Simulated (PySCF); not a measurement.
C₅H₈O₂S, SMILES `C=CC(=C)S(C)(=O)=O`.

Level of theory: M06-2X/def2-SVP (PySCF), at a geometry from GFN2-xTB. No frequency check shows the geometry to be a minimum. GFN2-xTB bond lengths at metals and heavier atoms can be off by up to 0.1 Å and shapes distorted, which carries into these values.

Coordinates in Å:

```
C1       2.1913    1.1363   -0.1535
C2       1.9956   -0.1474    0.1257
C3       0.7299   -0.8382    0.0169
C4       0.5560   -2.1508    0.0847
S5      -0.7836    0.1476   -0.1647
C6      -0.9239    0.9825    1.4468
O7      -1.8963   -0.7542   -0.2880
O8      -0.6302    1.1498   -1.1853
H9       3.1669    1.5826   -0.0606
H10      1.3965    1.7624   -0.5196
H11      2.8235   -0.7682    0.4499
H12     -0.4344   -2.5608   -0.0110
H13      1.3762   -2.8392    0.2120
H14     -1.0281    0.2144    2.2017
H15     -1.8074    1.6079    1.4167
H16     -0.0365    1.5795    1.6093
```

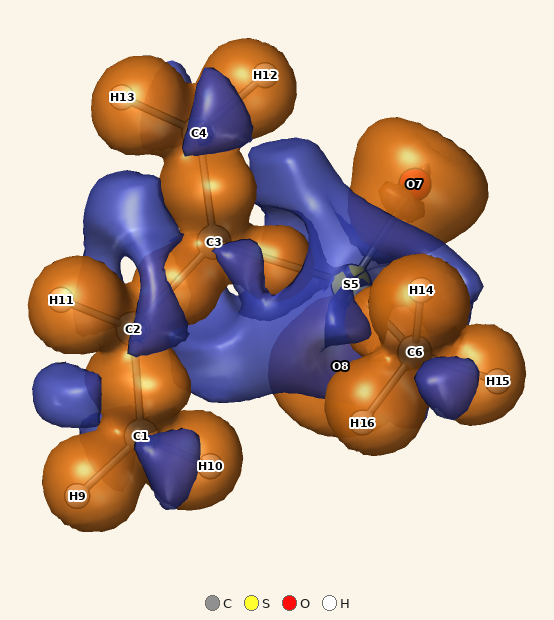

Deformation density (molecule less spherical, spin-averaged free atoms at the same positions), surfaces at ±0.06 e/Å³; orange: gain, blue: loss.

**Describe the bonding that the map shows.**

The five largest and four smallest: C4–H12: +0.77 e/Å³ at the bond critical point (bond length 1.08 Å, Mayer order 0.9). C1–H10: +0.77 e/Å³ at the bond critical point (bond length 1.08 Å, Mayer order 0.9). C1–H9: +0.73 e/Å³ at the bond critical point (bond length 1.08 Å, Mayer order 1.0). C4–H13: +0.73 e/Å³ at the bond critical point (bond length 1.08 Å, Mayer order 1.0). C6–H16: +0.72 e/Å³ at the bond critical point (bond length 1.08 Å, Mayer order 1.0). C3–S5: +0.37 e/Å³ at the bond critical point (bond length 1.81 Å, Mayer order 0.8). S5–C6: +0.35 e/Å³ at the bond critical point (bond length 1.82 Å, Mayer order 0.9). S5–O7: +0.13 e/Å³ at the bond critical point (bond length 1.44 Å, Mayer order 1.7). S5–O8: +0.13 e/Å³ at the bond critical point (bond length 1.44 Å, Mayer order 1.7). In all, 3.9 electrons gather in the regions of gain relative to the promolecule. A small or negative value marks a very polar bond, one between electron-rich atoms, whose free-atom densities already overlap strongly, a long bond to a heavier atom, or a closed-shell contact such as a hydrogen bond.

**Where do the Hirshfeld charges lie?**

The highest Hirshfeld charge is on S5 (+0.57 e), the lowest on O7 (−0.33 e).

The PySCF run took 91 s on 1 thread of AMD EPYC (Zen 3), on a shared host, peak memory 0.72 GiB.
